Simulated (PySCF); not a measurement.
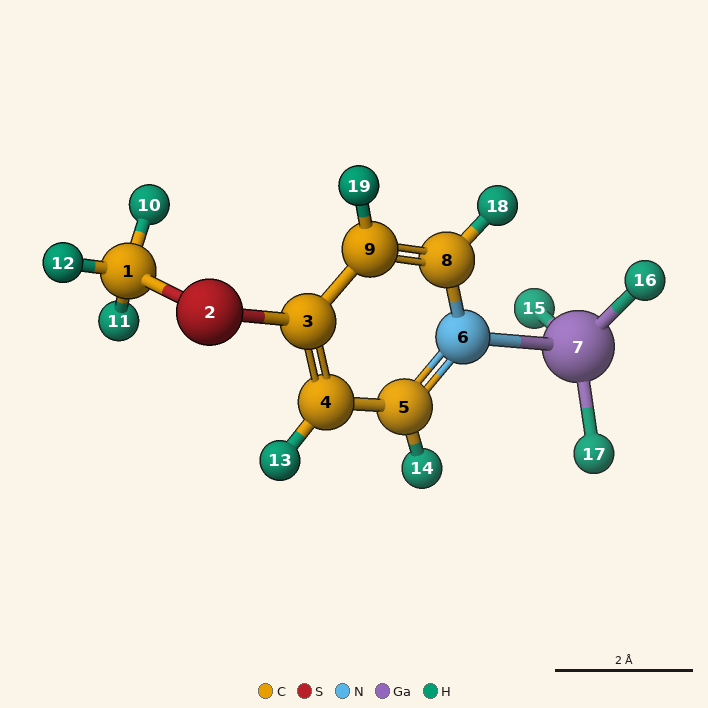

The computed structure is the end point of a PBE0-D3(BJ)/def2-SVP optimisation. No frequency run is at hand to confirm it as a minimum.

How are the neighbours of atom 9 arranged?

Answer. C9 has 3 neighbours (C3 at 1.40, C8 at 1.39, H19 at 1.09 Å); the arrangement is trigonal planar.

What is the geometry at C3?

Answer. C3 has 3 neighbours (S2 at 1.78, C4 at 1.40, C9 at 1.40 Å); the arrangement is trigonal planar.

What is the geometry at C5?

Answer. C5 has 3 neighbours (C4 at 1.39, N6 at 1.34, H14 at 1.09 Å); the arrangement is trigonal planar.

How are the neighbours of atom 6 arranged?

Answer. N6 has 3 neighbours (C5 at 1.34, Ga7 at 2.13, C8 at 1.34 Å); the arrangement is trigonal planar.

What is the dihedral angle C4–C5–N6–C8?

Answer. 0° in size, that is syn (eclipsed).

Time and hardware: the PBE0-D3(BJ)/def2-SVP geometry optimisation behind this (19 atoms in its input) took 4.8 min (wall time) on one thread of Arm Neoverse V1, with a peak memory of 0.95 GiB. The host was shared with other jobs.
